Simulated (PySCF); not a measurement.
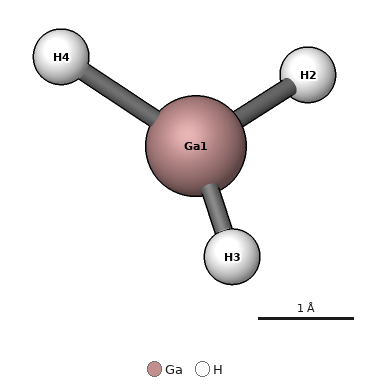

The input geometry (ball-and-stick view, seen at a tilt; atoms are numbered from 1 in the order of the input). Sticks mark near contacts.

**Geometry relaxation of GaH$_{3}$ (part 1 of 2)**

The run: geometry relaxation of GaH$_{3}$. Method and program: MN15-L/BFD-VDZ, RKS, core potentials bfd, SMD solvent carbontetrachloride (PySCF 2.14.0).

The atoms were displaced at random from an optimised geometry. Figures and captions count atoms from 1; the log counts them from 0 in places.

## The input (run.py)
```python
from pyscf import gto, dft, solvent
from pyscf.geomopt.geometric_solver import kernel as optimise

mol = gto.M(
    atom='''
Ga
H 1 1.73815
H 1 1.381527 2 116.87741
H 1 1.734054 3 126.42644 2 -168.50309
''',
    spin=0,
    verbose=3,
    basis='bfd-vdz',
    max_memory=1860,
    ecp={'Ga': 'bfd', 'H': 'bfd'},
    charge=0,
)

myscf = dft.RKS(mol)
myscf.xc = 'mn15-l'
myscf = myscf.density_fit()
myscf = myscf.SMD()
myscf.with_solvent.solvent = 'carbon tetrachloride'
converged, mol_eq = optimise(myscf, maxsteps=100, convergence_set='GAU_TIGHT')
print('converged:', converged)
print(mol_eq.tostring())

myscf.reset(mol_eq)
mol = mol_eq
myscf.kernel()
etot = myscf.e_tot
print('Final energy', etot)
```

Command:
```bash
OMP_NUM_THREADS=1 python run.py
```

## What the program printed
```
#|     Arguments passed to driver run_optimizer():      |#
convergence_set           GAU_TIGHT
customengine              <pyscf.geomopt.geometric_solver.PySCFEngine object>
maxiter                   100
----------------------------------------------------------
Custom engine selected.
Bonds will be generated from interatomic distances less than 1.20 times sum of covalent radii
12 internal coordinates being used (instead of 12 Cartesians)
Internal coordinate system (atoms numbered from 1):
Distance 1-2
Distance 1-3
Distance 1-4
Angle 2-1-4
Angle 3-1-4
Out-of-Plane 1-2-3-4
Translation-X 1-4
Translation-Y 1-4
Translation-Z 1-4
Rotation-A 1-4
Rotation-B 1-4
Rotation-C 1-4
<class 'geometric.internal.Distance'> : 3
<class 'geometric.internal.Angle'> : 2
<class 'geometric.internal.OutOfPlane'> : 1
<class 'geometric.internal.TranslationX'> : 1
<class 'geometric.internal.TranslationY'> : 1
<class 'geometric.internal.TranslationZ'> : 1
<class 'geometric.internal.RotationA'> : 1
<class 'geometric.internal.RotationB'> : 1
<class 'geometric.internal.RotationC'> : 1
> ===== Optimization Info: ====
> Job type: Energy minimization
> Maximum number of optimization cycles: 100
> Initial / maximum trust radius (Angstrom): 0.100 / 0.300
> Convergence Criteria:
> Will converge when all 5 criteria are reached:
>  |Delta-E| < 1.00e-06
>  RMS-Grad  < 1.00e-05
>  Max-Grad  < 1.50e-05
>  RMS-Disp  < 4.00e-05
>  Max-Disp  < 6.00e-05
> === End Optimization Info ===

Geometry optimization cycle 1
Cartesian coordinates (Angstrom)
 Atom        New coordinates             dX        dY        dZ
  Ga   0.000000   0.000000   0.000000    0.000000  0.000000  0.000000
   H   1.738150   0.000000   0.000000    0.000000  0.000000  0.000000
   H  -0.624565   0.000000   1.232289    0.000000  0.000000  0.000000
   H  -0.754068   0.278095  -1.536550    0.000000  0.000000  0.000000

WARN: Mole.unit (angstrom) is changed to Bohr

WARN: Even tempered Gaussians are generated as DF auxbasis for  H Ga

converged SCF energy = -3.80510696277245
--------------- SMDDFRKS_Scanner (+SMD) gradients ---------------
         x                y                z
0 Ga    -0.0496722290    -0.0125945814     0.0817521942
1 H     0.0282943485     0.0023044585     0.0022564208
2 H     0.0334864765     0.0029794073    -0.0568332231
3 H    -0.0121076811     0.0073070359    -0.0271602110
----------------------------------------------
cycle 1: E = -3.80510696277  dE = -3.80511  norm(grad) = 0.12417
Step    0 : Gradient = 6.209e-02/9.649e-02 (rms/max) Energy = -3.8051069628
Hessian Eigenvalues: 4.50000e-02 5.00000e-02 5.00000e-02 ... 1.60000e-01 1.60000e-01 2.33600e-01

Geometry optimization cycle 2
Cartesian coordinates (Angstrom)
 Atom        New coordinates             dX        dY        dZ
  Ga   0.048710   0.077518  -0.014089    0.048710  0.077518 -0.014089
   H   1.690112  -0.012638  -0.090628   -0.048038 -0.012638 -0.090628
   H  -0.708162  -0.029619   1.273584   -0.083597 -0.029619  0.041295
   H  -0.671160   0.242901  -1.473405    0.082909 -0.035195  0.063145

WARN: Even tempered Gaussians are generated as DF auxbasis for  H Ga

converged SCF energy = -3.82278905784424
--------------- SMDDFRKS_Scanner (+SMD) gradients ---------------
         x                y                z
0 Ga    -0.0199878170    -0.0004377742     0.0309783516
1 H     0.0153963782    -0.0011195303    -0.0029412617
2 H     0.0086586458     0.0006393710    -0.0144342131
3 H    -0.0040577442     0.0009090405    -0.0135997620
----------------------------------------------
cycle 2: E = -3.82278905784  dE = -0.0176821  norm(grad) = 0.0457415
Step    1 : Displace = 1.012e-01/1.101e-01 (rms/max) Trust = 1.000e-01 (=) Grad = 2.287e-02/3.687e-02 (rms/max) E (change) = -3.8227890578 (-1.768e-02) Quality = 0.963
Hessian Eigenvalues: 4.89155e-02 5.00000e-02 5.00000e-02 ... 1.58719e-01 1.66662e-01 2.33702e-01

Geometry optimization cycle 3
Cartesian coordinates (Angstrom)
 Atom        New coordinates             dX        dY        dZ
  Ga   0.069609   0.007437  -0.082667    0.020899 -0.070081 -0.068578
   H   1.602507   0.011337  -0.080451   -0.087605  0.023975  0.010177
   H  -0.680630   0.000789   1.284551    0.027532  0.030408  0.010967
   H  -0.632557   0.259115  -1.426050    0.038603  0.016215  0.047355

WARN: Even tempered Gaussians are generated as DF auxbasis for  H Ga

converged SCF energy = -3.82490334957678
--------------- SMDDFRKS_Scanner (+SMD) gradients ---------------
         x                y                z
0 Ga     0.0014143797    -0.0075159545    -0.0051487360
1 H    -0.0103391436     0.0030982253    -0.0005336911
2 H     0.0026564244     0.0027752418    -0.0006659071
3 H     0.0062482470     0.0016256985     0.0063521760
----------------------------------------------
cycle 3: E = -3.82490334958  dE = -0.00211429  norm(grad) = 0.0172921
Step    2 : Displace = 7.771e-02/1.005e-01 (rms/max) Trust = 1.414e-01 (+) Grad = 8.646e-03/1.081e-02 (rms/max) E (change) = -3.8249033496 (-2.114e-03) Quality = 0.492
Hessian Eigenvalues: 4.99997e-02 5.00000e-02 5.00000e-02 ... 1.58430e-01 1.72945e-01 2.24032e-01

Geometry optimization cycle 4
Cartesian coordinates (Angstrom)
 Atom        New coordinates             dX        dY        dZ
  Ga   0.077960   0.101663  -0.067741    0.008350  0.094226  0.014925
   H   1.635846  -0.018193  -0.074859    0.033339 -0.029530  0.005592
   H  -0.694782  -0.036208   1.276431   -0.014152 -0.036997 -0.008120
   H  -0.659647   0.231925  -1.438531   -0.027091 -0.027190 -0.012480

WARN: Even tempered Gaussians are generated as DF auxbasis for  H Ga

converged SCF energy = -3.82611117828179
--------------- SMDDFRKS_Scanner (+SMD) gradients ---------------
         x                y                z
0 Ga    -0.0017629670     0.0041576532     0.0018986127
1 H    -0.0019176108    -0.0012721031    -0.0005642691
2 H     0.0019154475    -0.0013419519    -0.0016490036
3 H     0.0017736252    -0.0015421797     0.0003148984
----------------------------------------------
cycle 4: E = -3.82611117828  dE = -0.00120783  norm(grad) = 0.00658976
Step    3 : Displace = 5.998e-02/9.568e-02 (rms/max) Trust = 1.414e-01 (=) Grad = 3.295e-03/4.899e-03 (rms/max) E (change) = -3.8261111783 (-1.208e-03) Quality = 0.713
Hessian Eigenvalues: 4.99999e-02 5.00000e-02 5.00000e-02 ... 1.43070e-01 1.68018e-01 2.20711e-01

Geometry optimization cycle 5
Cartesian coordinates (Angstrom)
 Atom        New coordinates             dX        dY        dZ
  Ga   0.082161   0.063243  -0.064995    0.004202 -0.038420  0.002746
   H   1.659340  -0.008328  -0.080038    0.023494  0.009865 -0.005179
   H  -0.714024  -0.020042   1.276652   -0.019242  0.016165  0.000221
   H  -0.668257   0.244319  -1.436361   -0.008610  0.012393  0.002170

WARN: Even tempered Gaussians are generated as DF auxbasis for  H Ga

converged SCF energy = -3.82630619168411
--------------- SMDDFRKS_Scanner (+SMD) gradients ---------------
         x                y                z
0 Ga    -0.0028638445    -0.0009760496     0.0030245463
1 H     0.0026543543     0.0002386528    -0.0009294202
2 H     0.0001669737     0.0003045600    -0.0004975420
3 H     0.0000432284     0.0004206371    -0.0015932016
----------------------------------------------
cycle 5: E = -3.82630619168  dE = -0.000195013  norm(grad) = 0.00541792
Step    4 : Displace = 2.752e-02/3.877e-02 (rms/max) Trust = 1.414e-01 (=) Grad = 2.709e-03/4.278e-03 (rms/max) E (change) = -3.8263061917 (-1.950e-04) Quality = 0.644
Hessian Eigenvalues: 4.99996e-02 5.00000e-02 5.00000e-02 ... 1.34765e-01 1.76107e-01 2.26147e-01

Geometry optimization cycle 6
Cartesian coordinates (Angstrom)
 Atom        New coordinates             dX        dY        dZ
  Ga   0.085620   0.067925  -0.072906    0.003459  0.004681 -0.007911
   H   1.651361  -0.009925  -0.072393   -0.007979 -0.001598  0.007645
   H  -0.706843  -0.021395   1.274994    0.007181 -0.001353 -0.001658
   H  -0.670970   0.243021  -1.434582   -0.002712 -0.001298  0.001779

WARN: Even tempered Gaussians are generated as DF auxbasis for  H Ga

converged SCF energy = -3.82638255316541
--------------- SMDDFRKS_Scanner (+SMD) gradients ---------------
         x                y                z
0 Ga    -0.0005934089    -0.0003005904     0.0005570801
1 H     0.0000179548     0.0001256095    -0.0003395707
2 H     0.0001531187     0.0000667758     0.0001208589
3 H     0.0004246290     0.0000964484    -0.0003344425
----------------------------------------------
cycle 6: E = -3.82638255317  dE = -7.63615e-05  norm(grad) = 0.00110825
Step    5 : Displace = 8.502e-03/1.141e-02 (rms/max) Trust = 1.414e-01 (=) Grad = 5.541e-04/8.677e-04 (rms/max) E (change) = -3.8263825532 (-7.636e-05) Quality = 1.176
Hessian Eigenvalues: 4.99938e-02 5.00000e-02 5.00000e-02 ... 1.38568e-01 1.86396e-01 2.19280e-01

Geometry optimization cycle 7
Cartesian coordinates (Angstrom)
 Atom        New coordinates             dX        dY        dZ
  Ga   0.087877   0.070405  -0.075907    0.002257  0.002481 -0.003000
   H   1.652643  -0.011045  -0.068434    0.001282 -0.001120  0.003960
   H  -0.706255  -0.021662   1.272156    0.000588 -0.000267 -0.002838
   H  -0.675236   0.242558  -1.432914   -0.004267 -0.000463  0.001669

WARN: Even tempered Gaussians are generated as DF auxbasis for  H Ga

converged SCF energy = -3.82639184446965
--------------- SMDDFRKS_Scanner (+SMD) gradients ---------------
         x                y                z
0 Ga    -0.0002095606     0.0000376164    -0.0001271126
1 H    -0.0000893206     0.0000070080    -0.0000736189
2 H     0.0000512810    -0.0000317446     0.0001917006
3 H     0.0002513025    -0.0000238638     0.0000123814
----------------------------------------------
cycle 7: E = -3.82639184447  dE = -9.2913e-06  norm(grad) = 0.000423317
Step    6 : Displace = 4.133e-03/4.746e-03 (rms/max) Trust = 2.000e-01 (+) Grad = 2.117e-04/2.527e-04 (rms/max) E (change) = -3.8263918445 (-9.291e-06) Quality = 1.244
Hessian Eigenvalues: 4.98482e-02 5.00000e-02 5.00000e-02 ... 1.32442e-01 1.95771e-01 2.16402e-01

Geometry optimization cycle 8
Cartesian coordinates (Angstrom)
 Atom        New coordinates             dX        dY        dZ
  Ga   0.089444   0.070650  -0.076499    0.001566  0.000245 -0.000592
   H   1.654082  -0.011274  -0.067151    0.001440 -0.000228  0.001283
   H  -0.707171  -0.021179   1.270175   -0.000916  0.000483 -0.001981
   H  -0.677554   0.242773  -1.431846   -0.002318  0.000215  0.001068

WARN: Even tempered Gaussians are generated as DF auxbasis for  H Ga

converged SCF energy = -3.82639347710402
--------------- SMDDFRKS_Scanner (+SMD) gradients ---------------
         x                y                z
0 Ga     0.0000217570     0.0000369104    -0.0001123296
1 H    -0.0000415678    -0.0000072755     0.0000014219
2 H    -0.0000187294    -0.0000230922     0.0001019784
3 H     0.0000427421    -0.0000168865     0.0000122201
----------------------------------------------
cycle 8: E = -3.8263934771  dE = -1.63263e-06  norm(grad) = 0.000172573
Step    7 : Displace = 2.115e-03/2.714e-03 (rms/max) Trust = 2.828e-01 (+) Grad = 8.629e-05/1.202e-04 (rms/max) E (change) = -3.8263934771 (-1.633e-06) Quality = 1.164
Hessian Eigenvalues: 4.90758e-02 5.00000e-02 5.00000e-02 ... 1.29060e-01 1.74893e-01 2.16245e-01

Geometry optimization cycle 9
Cartesian coordinates (Angstrom)
 Atom        New coordinates             dX        dY        dZ
  Ga   0.089665   0.070599  -0.076414    0.000221 -0.000051  0.000085
   H   1.654433  -0.011204  -0.067109    0.000351  0.000070  0.000042
   H  -0.707611  -0.020855   1.269587   -0.000440  0.000324 -0.000588
   H  -0.677906   0.242991  -1.431564   -0.000352  0.000218  0.000282

WARN: Even tempered Gaussians are generated as DF auxbasis for  H Ga

converged SCF energy = -3.82639358485714
--------------- SMDDFRKS_Scanner (+SMD) gradients ---------------
         x                y                z
0 Ga     0.0000133581     0.0000071486    -0.0000327941
1 H     0.0000022171    -0.0000019255    -0.0000001766
2 H    -0.0000146059    -0.0000083562     0.0000276200
3 H     0.0000032893    -0.0000070953     0.0000086516
----------------------------------------------
cycle 9: E = -3.82639358486  dE = -1.07753e-07  norm(grad) = 4.99568e-05
Step    8 : Displace = 4.855e-04/5.972e-04 (rms/max) Trust = 3.000e-01 (+) Grad = 2.498e-05/3.612e-05 (rms/max) E (change) = -3.8263935849 (-1.078e-07) Quality = 1.187
Hessian Eigenvalues: 4.52054e-02 4.99989e-02 5.00000e-02 ... 1.25944e-01 1.54572e-01 2.20396e-01

Geometry optimization cycle 10
Cartesian coordinates (Angstrom)
 Atom        New coordinates             dX        dY        dZ
  Ga   0.089607   0.070671  -0.076410   -0.000058  0.000073  0.000004
   H   1.654380  -0.011135  -0.067081   -0.000053  0.000069  0.000027
   H  -0.707687  -0.020654   1.269456   -0.000075  0.000201 -0.000131
   H  -0.677938   0.243175  -1.431634   -0.000032  0.000183 -0.000070

WARN: Even tempered Gaussians are generated as DF auxbasis for  H Ga

converged SCF energy = -3.82639359094135
--------------- SMDDFRKS_Scanner (+SMD) gradients ---------------
         x                y                z
0 Ga     0.0000069012    -0.0000030612    -0.0000004297
1 H     0.0000033863     0.0000003906     0.0000005585
2 H    -0.0000018957    -0.0000043001     0.0000049549
3 H    -0.0000041592    -0.0000032774    -0.0000017842
----------------------------------------------
cycle 10: E = -3.82639359094  dE = -6.08421e-09  norm(grad) = 1.21232e-05
Step    9 : Displace = 5.672e-05/7.489e-05 (rms/max) Trust = 3.000e-01 (=) Grad = 6.062e-06/7.562e-06 (rms/max) E (change) = -3.8263935909 (-6.084e-09) Quality = 0.941
Hessian Eigenvalues: 2.26243e-02 4.99964e-02 5.00000e-02 ... 1.35440e-01 1.80826e-01 2.17602e-01

Geometry optimization cycle 11
Cartesian coordinates (Angstrom)
 Atom        New coordinates             dX        dY        dZ
  Ga   0.089492   0.070876  -0.076451   -0.000115  0.000204 -0.000041
   H   1.654263  -0.011026  -0.067077   -0.000117  0.000109  0.000004
   H  -0.707848  -0.020333   1.269294   -0.000162  0.000322 -0.000162
   H  -0.677930   0.243470  -1.431735    0.000009  0.000296 -0.000101

WARN: Even tempered Gaussians are generated as DF auxbasis for  H Ga

converged SCF energy = -3.82639359235724
--------------- SMDDFRKS_Scanner (+SMD) gradients ---------------
         x                y                z
0 Ga    -0.0000035857    -0.0000078926     0.0000183978
1 H     0.0000030151     0.0000016745    -0.0000006198
2 H     0.0000080606    -0.0000018534    -0.0000128357
3 H    -0.0000032833    -0.0000021996    -0.0000016451
----------------------------------------------
cycle 11: E = -3.82639359236  dE = -1.41589e-09  norm(grad) = 2.60268e-05
Step   10 : Displace = 3.702e-05/4.779e-05 (rms/max) Trust = 3.000e-01 (=) Grad = 1.301e-05/2.034e-05 (rms/max) E (change) = -3.8263935924 (-1.416e-09) Quality = 0.336
Hessian Eigenvalues: 6.26084e-03 4.99965e-02 5.00000e-02 ... 1.35408e-01 2.04360e-01 3.04170e-01
```

Run time: the PySCF run behind this (4 atoms in its input) took 5.4 min (wall time) on one thread of AMD EPYC 7R43 (Zen 3). The host was shared with other jobs, which can slow a run.
